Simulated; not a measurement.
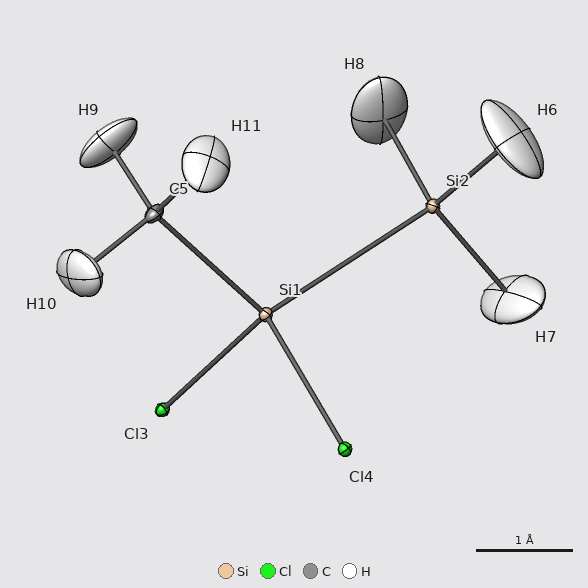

Displacement ellipsoids at the 50 % level, from the internal vibrations of the free molecule (harmonic, no overall translation or rotation; no half-axis is drawn under 0.075 Å). Vibrations computed with RKS PBE0-D4/def2-TZVP. Temperature: 100 K.

### Which atom has the largest mean-square displacement?

H7, with U_eq = 0.0512 Å².

### Does H7 move more along its bond or across it?

Across it: the root-mean-square amplitude is 0.092 Å along the bond and up to 0.327 Å across, since bending and torsion are softer than stretching.

Give the displacement parameters, one line for each set of equivalent atoms.

| atom | U_eq (Å²) | rms amplitudes (Å) |
| --- | --- | --- |
| Si1 | 0.0015 | 0.034, 0.040, 0.041 |
| Si2 | 0.0021 | 0.035, 0.047, 0.053 |
| Cl3, Cl4 | 0.0016 | 0.029, 0.038, 0.051 |
| C5 | 0.0042 | 0.051, 0.064, 0.077 |
| H6, H8 | 0.0492 | 0.097, 0.195, 0.316 |
| H7 | 0.0512 | 0.091, 0.196, 0.327 |
| H9, H11 | 0.0309 | 0.091, 0.166, 0.239 |
| H10 | 0.0306 | 0.099, 0.165, 0.234 |

The PBE0-D4/def2-TZVP vibrational analysis behind this (11 atoms in its input) took 80 s (wall time) on one NVIDIA H100 GPU, with 4 threads of AMD EPYC 7R13. The host and GPU were shared with other jobs. The program was a development build.
